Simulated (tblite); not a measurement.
# Run report: C$_{3}$H$_{6}$BrGeN, geometry relaxation

System: C$_{3}$H$_{6}$BrGeN.
Method: GFN2-xTB, R-SCC, ALPB solvent nitromethane (tblite 0.8.0).

The geometry comes from this level: GFN2-xTB.

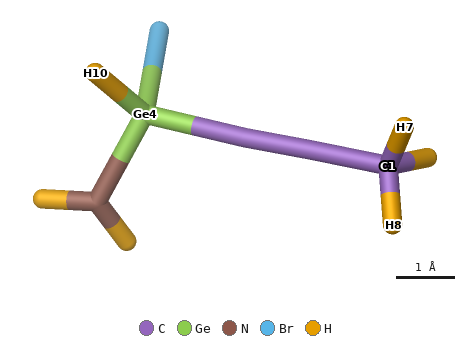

Figure 1. The structure as given in the input (stick view, seen at a tilt; atoms are numbered from 1 in the order of the input). Sticks mark near contacts. Bond lengths as drawn: Br–Ge 2.32 Å, C–C 1.21 to 1.44 Å, C–Ge 1.89 Å, C–H 1.09 Å, Ge–H 1.51 Å, Ge–N 1.80 Å and H–N 1.01 Å.

### The input (script.py)
```python
import json
import numpy as np
from ase import Atoms
from ase.units import Bohr
from tblite.ase import TBLite
from ase.units import kcal, mol as mol_
from ase.units import Debye
from ase.optimize import BFGS

system = Atoms(["C", "C", "C", "Ge", "N", "Br", "H", "H", "H", "H", "H", "H"], positions=Bohr * np.array([
    [-1.641624, 5.033286, 0.910980],
    [-0.859806, 2.423933, 0.778227],
    [-0.158888, 0.258571, 0.667508],
    [0.703507, -3.208075, 0.474964],
    [2.786288, -3.689804, -2.172618],
    [-3.051284, -5.416673, 0.060112],
    [-1.827573, 5.607403, 2.879829],
    [-0.245721, 6.234188, -0.011244],
    [-3.458520, 5.265155, -0.030368],
    [1.975709, -4.237276, 2.804259],
    [3.408782, -5.454222, -2.543175],
    [2.369093, -2.816523, -3.818475],
]))
start = system.get_positions()

system.calc = TBLite(method="GFN2-xTB", solvation=("alpb", "nitromethane"), verbosity=0)
opt = BFGS(system, trajectory="opt.traj", logfile="-")
done = opt.run(fmax=0.2, steps=400)
print("converged:", done, "after", opt.nsteps, "steps")
print(f"Energy: {system.get_potential_energy() / (kcal / mol_):.6f} kcal/mol")
print(f"Dipole: {np.linalg.norm(system.get_dipole_moment()) / Debye:.4f} D")
print("Charges:", np.round(system.get_charges(), 4))
print("Final positions (angstrom):")
for a in system:
    print(f"{a.symbol:<2} {a.x:12.6f} {a.y:12.6f} {a.z:12.6f}")
print(f"largest displacement {np.linalg.norm(system.positions - start, axis=1).max():.4f} angstrom")
json.dump(dict(energy=system.get_potential_energy(), forces=system.get_forces().tolist(), dipole=system.get_dipole_moment().tolist(), charges=system.get_charges().tolist(),
               symbols=system.get_chemical_symbols(), start=start.tolist(), final=system.positions.tolist(), success=bool(done)), open("results.json", "w"))
```

Run on 1 thread of Intel Xeon @ 2.50GHz (Skylake/Cascade Lake), 189 GiB of memory available, shared host.

Command:
```bash
python script.py
```

### Output
```
Step     Time          Energy          fmax
BFGS:    0 20:15:46     -501.021751        0.252265
BFGS:    1 20:15:46     -501.022676        0.286247
BFGS:    2 20:15:46     -501.024002        0.138938
converged: True after 2 steps
Energy: -11553.888064 kcal/mol
Dipole: 5.5214 D
Charges: [-0.0966 -0.0065 -0.1049  0.2641 -0.3741 -0.2543  0.0755  0.0759  0.0766
 -0.0182  0.18    0.1824]
Final positions (angstrom):
C     -0.868588     2.664095     0.482108
C     -0.455334     1.283536     0.411970
C     -0.085177     0.136851     0.353691
Ge     0.381272    -1.691337     0.249582
N      1.473766    -1.951945    -1.148635
Br    -1.621650    -2.870859     0.031842
H     -0.967021     2.966905     1.523904
H     -0.130017     3.298403    -0.006003
H     -1.829968     2.785805    -0.016062
H      1.044682    -2.243456     1.484894
H      1.804184    -2.887559    -1.346240
H      1.253831    -1.490458    -2.021052
largest displacement 0.0111 angstrom
```

### Trajectory as extended XYZ (Å, eV, eV/Å), 3 frames, from step=0 to step=2
```
12
Properties=species:S:1:pos:R:3:forces:R:3 step=0 energy=-501.02175
C    -0.8687    2.6635    0.4821    0.0080   0.0008  -0.0002
C    -0.4550    1.2827    0.4118   -0.0420   0.1269   0.0086
C    -0.0841    0.1368    0.3532    0.0093  -0.1052   0.0044
Ge    0.3723   -1.6976    0.2513    0.2001   0.1470  -0.0447
N     1.4744   -1.9526   -1.1497   -0.0243   0.0239   0.0380
Br   -1.6147   -2.8664    0.0318   -0.1534  -0.0979  -0.0005
H    -0.9671    2.9673    1.5239    0.0021  -0.0096  -0.0017
H    -0.1300    3.2990   -0.0060   -0.0010  -0.0142  -0.0002
H    -1.8302    2.7862   -0.0161    0.0048  -0.0092   0.0003
H     1.0455   -2.2423    1.4840   -0.0168  -0.0250   0.0206
H     1.8038   -2.8862   -1.3458    0.0109  -0.0383  -0.0127
H     1.2537   -1.4904   -2.0206    0.0023   0.0008  -0.0119
12
Properties=species:S:1:pos:R:3:forces:R:3 step=1 energy=-501.02268
C    -0.8686    2.6635    0.4821   -0.0116   0.0402   0.0033
C    -0.4556    1.2845    0.4119    0.0815  -0.2595  -0.0111
C    -0.0839    0.1353    0.3533   -0.1016   0.2667   0.0217
Ge    0.3751   -1.6955    0.2507    0.1363   0.0786  -0.0125
N     1.4741   -1.9522   -1.1492    0.0132  -0.0164  -0.0199
Br   -1.6169   -2.8678    0.0318   -0.1106  -0.0724   0.0036
H    -0.9671    2.9672    1.5239    0.0010  -0.0046   0.0017
H    -0.1300    3.2988   -0.0060    0.0035  -0.0061  -0.0033
H    -1.8301    2.7861   -0.0161    0.0024  -0.0050  -0.0002
H     1.0453   -2.2426    1.4842   -0.0160  -0.0215   0.0152
H     1.8040   -2.8868   -1.3460   -0.0036   0.0032   0.0001
H     1.2537   -1.4904   -2.0208    0.0057  -0.0033   0.0014
12
Properties=species:S:1:pos:R:3:forces:R:3 step=2 energy=-501.02400
C    -0.8686    2.6641    0.4821   -0.0065  -0.0179   0.0025
C    -0.4553    1.2835    0.4120   -0.0207   0.0673   0.0053
C    -0.0852    0.1368    0.3537   -0.0046   0.0009   0.0041
Ge    0.3813   -1.6913    0.2496   -0.0071   0.0011   0.0437
N     1.4738   -1.9520   -1.1486    0.0694  -0.0610  -0.1038
Br   -1.6217   -2.8709    0.0318   -0.0205  -0.0174   0.0121
H    -0.9670    2.9669    1.5239    0.0007  -0.0010   0.0068
H    -0.1300    3.2984   -0.0060    0.0114   0.0016  -0.0078
H    -1.8300    2.7858   -0.0161   -0.0007  -0.0026  -0.0015
H     1.0447   -2.2435    1.4849   -0.0123  -0.0138   0.0082
H     1.8042   -2.8876   -1.3462   -0.0197   0.0494   0.0161
H     1.2538   -1.4905   -2.0210    0.0105  -0.0066   0.0142
```

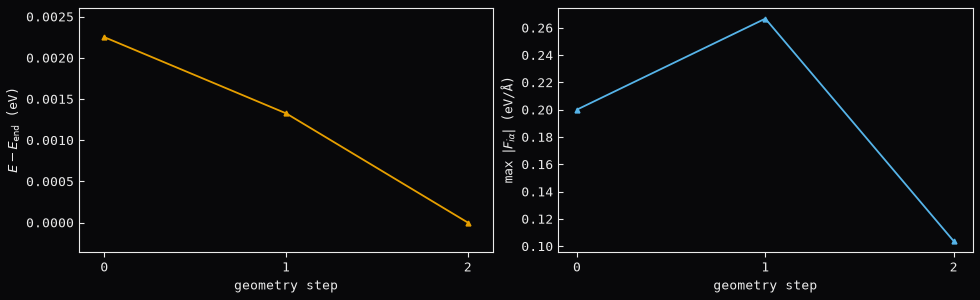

Figure 2. Progress of the relaxation, step by step (steps are counted from 0). Ge4 moves most after the best rigid fit: 0.011 Å. By element the largest moves are Ge 0.011 Å, Br 0.008 Å, H 0.002 Å, N 0.001 Å, C 0.001 Å. Among the contacts that change: Ge4–Br6 2.316 → 2.335 Å, Ge4–N5 1.801 → 1.793 Å. Over 2 geometry steps the energy falls by 0.002 eV. The largest force component goes from 0.2 to 0.1 eV/Å. (Atoms are counted from 1 in the order of the input.)

### Summary

- outcome: converged
- total energy: −18.412292 hartree
- largest force: 0.139 eV/Å
- dipole moment: 5.52 D
- wall time: 1.6 s
- peak memory: 0.11 GiB

Settings chosen away from the usual ones: fmax. These settings are looser than, or depart from, a standard set-up, so the numbers are not reference values for this system.
